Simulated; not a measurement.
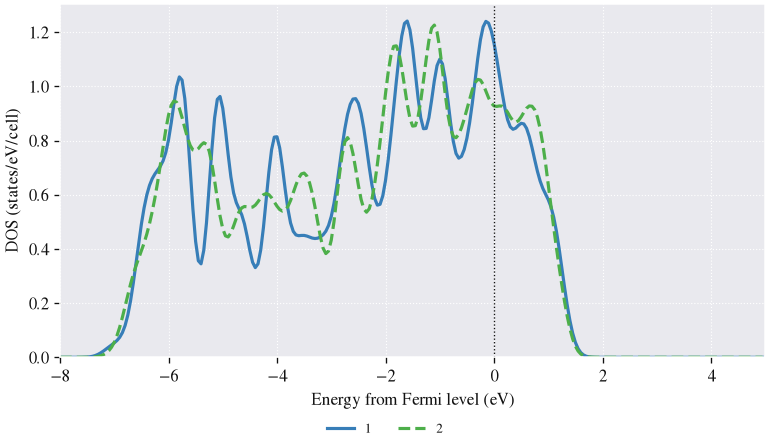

Densities of states of two runs on BeN, space group Fm-3m, 2 atoms in the cell, each from its own Fermi level, built from the levels of each run's k mesh with Gaussians 0.4 eV wide, which blur the band edges.

Base run: DFT with PBE, PAW plane waves, no spin polarisation, 8×8×8 k mesh, 420 eV cutoff.

The second run changes scf.occupations.method from fermi_dirac to tetrahedron, kpoints.mp_grid.grid from [8, 8, 8] to [12, 12, 12] and hamiltonian.xc from pbe to rpbe.

Question: Which curve is the changed run?

Answer: Curve 2. Both runs have no gap on their mesh. The finer mesh has more levels, so its curve is smoother.

On the base run: The structure was built from a prototype or by substitution, so it need not be a known phase. The electron count is odd and the run has no spin polarisation, so a magnetic state may lie lower.

Of two timed runs behind this (inputs of 2 atoms), the shorter needed 0.49 s of wall time and the longer 0.65 s, on one thread of Arm Neoverse V2. The hosts were shared, so the times are rough. The program was a development build.
